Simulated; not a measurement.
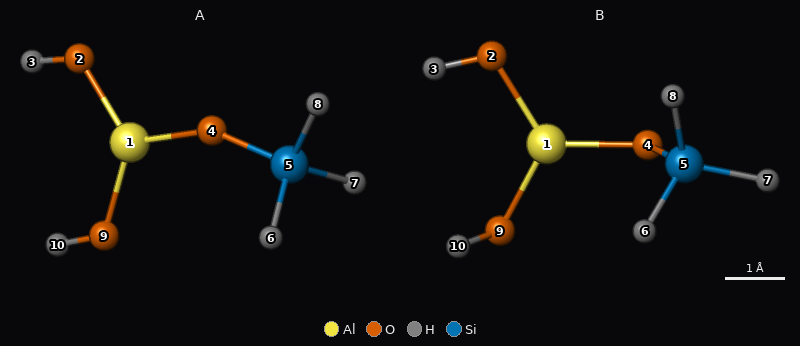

Two geometries of AlSiH₅O₃, drawn at one scale. One is the start of a relaxation, the other its converged end. A ball-and-stick model, seen at a tilt.

Method: RKS PBE-D4/6-31G*. Set-up: no spin polarisation; force threshold 0.02 eV/Å; at most 40 steps.

Which one is relaxed?

Answer. Structure A is the relaxed one. The run prepares the start of a later molecular dynamics calculation, from a guessed geometry. After 23 accepted moves (27 points after the start) the energy has fallen by 0.404 eV. Largest force component: 1.3 eV/Å at the start, 0.013 eV/Å at the end. The line search rejected the trial steps at points 7, 13, 17, 20 of the run, counted from 0. The forces were under the threshold at step 11 (counted from 0), but the run went on from there. The atom that moves furthest after the best rigid fit is O4 (1.09 Å). By element the largest moves are O 1.09 Å, H 0.83 Å, Al 0.45 Å, Si 0.17 Å. Near-neighbour distances that change, for instance: Al1–O4 1.780 → 1.703 Å, Al1–O2 1.780 → 1.720 Å, Si5–H6 1.460 → 1.504 Å, O2–H3 1.010 → 0.972 Å. Bond angles that change, for instance: Al1–O4–Si5 125.0° → 152.5°, Al1–O9–H10 109.5° → 120.4°, Al1–O2–H3 109.5° → 119.8°. Among other motions, groups turn about Al1–O4 by about 90°, O4–Si5 by about 85°, Al1–O9 by about 65°. The run took 96 s on 1 thread of Arm Neoverse V1 (shared host), peak memory 0.13 GiB.
